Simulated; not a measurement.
# Gate voltage at the highest density: black arsenene monolayer

A layer charged from one gate needs a voltage that grows with the carrier density; the slope is e over the total capacitance.

**Method.** Plane waves with PAW datasets (the program's set soft_2), PBE-D3(BJ); isolated slab, charged sheet 4.5 Å from the outer atoms behind model barriers, atoms held, Fermi-Dirac smearing of 0.02585 eV. The voltage is that of the gate against the layer's Fermi level, from the uncharged case, which has a gap of 0.43 eV.

| run | added electrons (10¹³ per cm²) | gate voltage (V) |
| --- | --- | --- |
| run 1 | −1.00 | −0.90 |
| run 2 | −2.00 | −1.57 |
| run 3 | −4.00 | −2.89 |
| run 4 | −7.00 | −4.77 |
| run 5 | −11.00 | ? |

**Question.** What value belongs in the row marked “?”, and how far can the other rows tell?

A least-squares line through the 4 rows shown has slope 0.6445 and intercept −0.2768; no row lies more than 0.04 V off it. The capacitance is 1.602/0.6445 = 2.49 µF/cm², against 1.97 µF/cm² for plates 4.5 Å apart in vacuum; it is the larger, as where the added charge has its centre outside the outer atoms (not examined here). The intercept is mostly the shift of the Fermi level from inside the gap to the band edge. At −11.00 it gives 0.6445 × (−11.00) + (−0.2768) = −7.37 V, beyond the rows fitted. Rounding and scatter of the rows alone allow about ±0.088 V there.

The run itself gives −7.28 V: a miss of +0.09 V, or 1.2 % of the value. The capacitance rises a little towards the highest density.

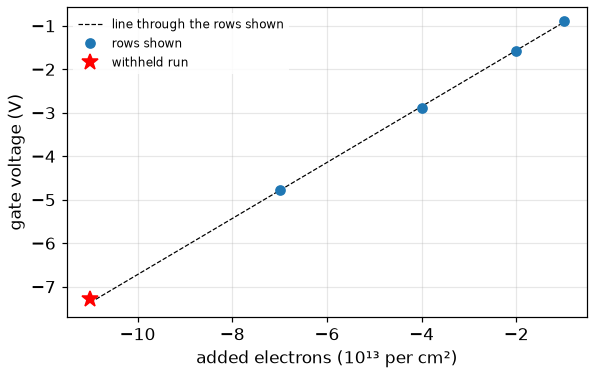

The fit and the withheld run.

Caveats: The gates are model sheets, not atoms, and low densities sample few k-points.

Wall times in the study that this comes from, which may hold more runs than are used here (PBE-D3(BJ), As, 4 atoms, cutoff 420 eV), all on 4 threads of Arm Neoverse V1, shared host:

| run | charge | k-mesh | wall time |
| --- | --- | --- | --- |
| cell relaxation | 0 | 8×8×1 | 68 s |
| SCF, bands and DOS | 0 | 30×38×1 | 4.7 min |
| SCF | +0.016684 | 30×38×1 | 4.2 min |
| SCF | +0.033368 | 30×38×1 | 4.3 min |
| SCF | +0.066737 | 30×38×1 | 4.7 min |
| SCF | +0.116789 | 30×38×1 | 5.5 min |
| SCF | +0.183526 | 30×38×1 | 4.8 min |
| SCF, bands and DOS | -0.033368 | 30×38×1 | 5.4 min |
| SCF, bands and DOS | -0.100105 | 30×38×1 | 5.1 min |
| relaxation of atoms | -0.100105 | 12×14×1 | 2.4 min |
| relaxation of atoms | -0.033368 | 12×14×1 | 2.9 min |
